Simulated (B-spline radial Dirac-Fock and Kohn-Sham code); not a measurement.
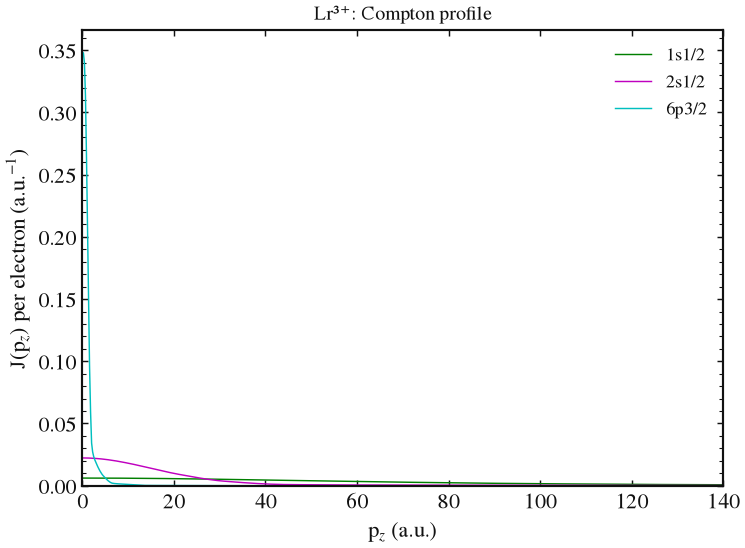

Compton profiles of the subshells 1s1/2, 2s1/2 and 6p3/2, per electron. Species: Lr³⁺ ([Rn] 5f12 6d2), which is not the ground configuration. Method: the impulse approximation on Dirac–Fock orbitals (average of configuration) (computed with a B-spline radial atomic code). Open shells are averaged over j.

What can be read from it?

1s1/2: J(0) = 0.00613, half width 65 a.u., ⟨p⟩ = 142 a.u.; 2s1/2: J(0) = 0.0223, half width 19 a.u., ⟨p⟩ = 50.0 a.u.; 6p3/2: J(0) = 0.348, half width 1.2 a.u., ⟨p⟩ = 2.47 a.u. Of these the tallest at pz = 0 is 6p3/2.
